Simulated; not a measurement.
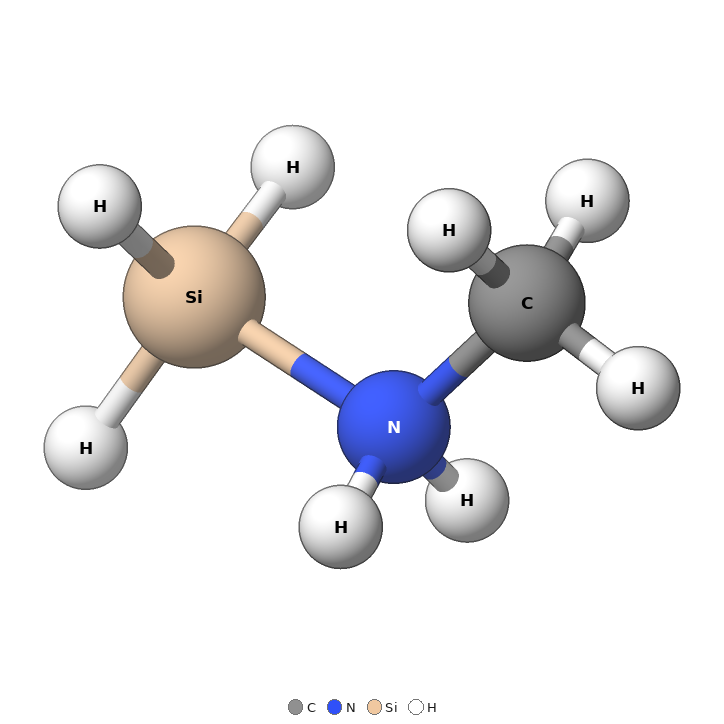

The species has charge +1 and is a spin singlet. The geometry was computed by an optimisation with PBE0-D4/def2-TZVP. No frequency run is at hand to confirm it as a minimum. Method: RKS PBE0-D4/def2-TZVPP.

Give the HOMO–LUMO gap at this level.

Answer. 9.76 eV.

Estimate the dispersion correction.

Answer. −11.6 kJ/mol.

Give the HOMO energy (Kohn–Sham orbital) at this level.

Answer. −15.21 eV.

Timing: the PBE0-D4/def2-TZVPP run behind this (11 atoms in its input) took 3.7 s of wall time on 2 threads of Intel Xeon. The host was shared with other jobs. The program was a development build.
